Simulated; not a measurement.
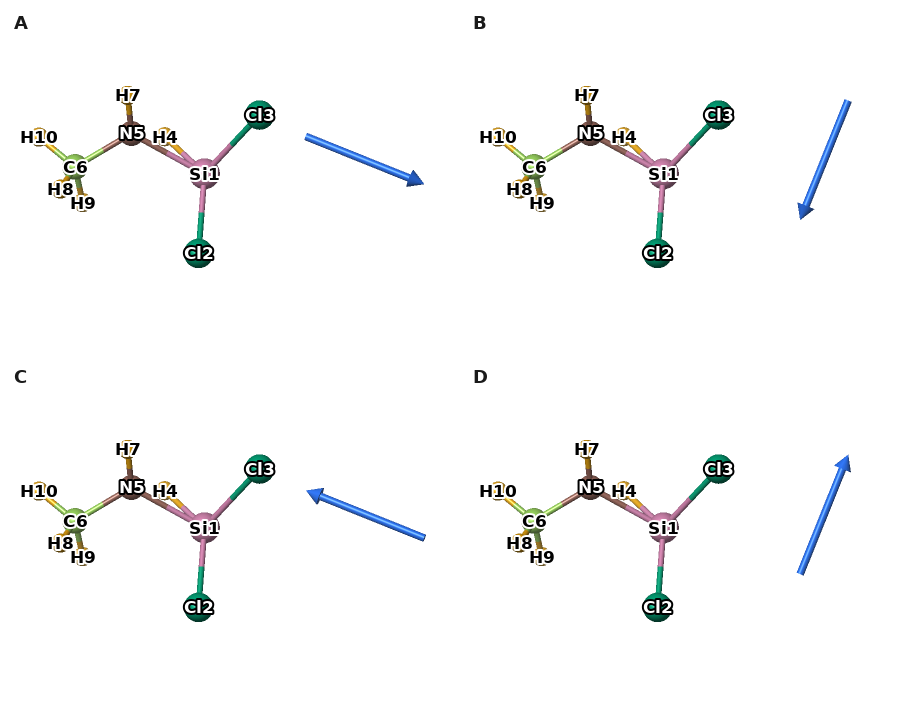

The same molecule four times, each with an arrow. The geometry was computed by a saddle-point search with PBE0-D4/def2-TZVP. Method: RKS PBE0-D4/def2-TZVP.

> Which arrow points along the dipole moment, from the negative to the positive end?

C. The dipole moment is 3.73 D; it points from the side of Cl2, Cl3 to the side of H10 (the outermost atoms at the two ends).

The PBE0-D4/def2-TZVP vibrational analysis behind this (10 atoms in its input) took 41 s of wall time on 8 threads of AMD EPYC 9R45. The host was shared, so the time is rough. The program was a development build.
